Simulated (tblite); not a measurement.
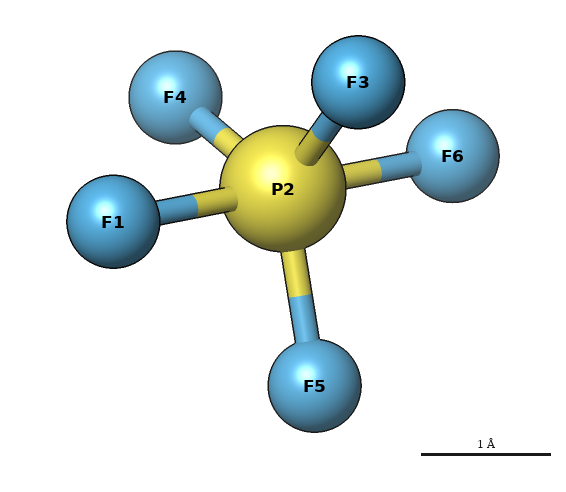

The view is orthographic, and the bar gives the scale. Computed geometry: GFN2-xTB optimisation. A GFN2-xTB frequency run at this geometry shows a minimum.

Reconstruct the coordinates (Å) as seen: x to the right, y up, z towards the viewer, origin at the mean of the atomic positions.

```xyz
6
PF5
F   -1.32  -0.26   0.84
P    0.00   0.00   0.00
F    0.59   0.83   1.18
F   -0.84   0.71  -1.10
F    0.25  -1.54  -0.08
F    1.33   0.25  -0.84
```

The GFN2-xTB harmonic vibrations run behind this (6 atoms in its input) needed 0.07 s of wall time on one thread of Arm Neoverse V2, with a peak memory of 0.18 GiB. The host was shared, so the time is rough.
